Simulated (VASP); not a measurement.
# The band structure of GaP(110)

GaP(110) as a slab 16 Å thick, a = 3.913 Å and b = 5.534 Å in the plane. The bands below were taken from a PBE calculation by VASP (a plane-wave cutoff of 320 eV and 6 × 5 × 1 k-points). Dots are the computed points. Zero is the top of the valence band.

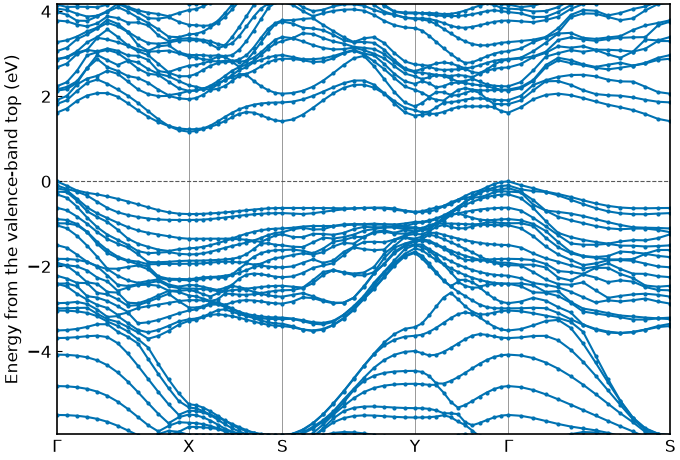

On the lines shown, the highest filled state is at Γ, the lowest empty one at X. The gap between them is 1.17 eV and indirect; the smallest vertical gap is 1.61 eV, at Γ. Its gap isn't that of the bulk: the slab is thin and has surfaces.

| point | highest filled (eV) | lowest empty (eV) | difference (eV) |
| --- | --- | --- | --- |
| Γ | 0.00 | 1.61 | 1.61 |
| X | −0.77 | 1.17 | 1.94 |
| S | −0.63 | 1.41 | 2.04 |
| Y | −0.72 | 1.54 | 2.26 |

Measured cost: 2.6 min on 4 MPI ranks of Intel Xeon Platinum 8259CL at 2.50GHz (Skylake/Cascade Lake), shared host (VASP, SCF and bands, PBE, GaP, 18 atoms, k-mesh 6×5×1, cutoff 320 eV).
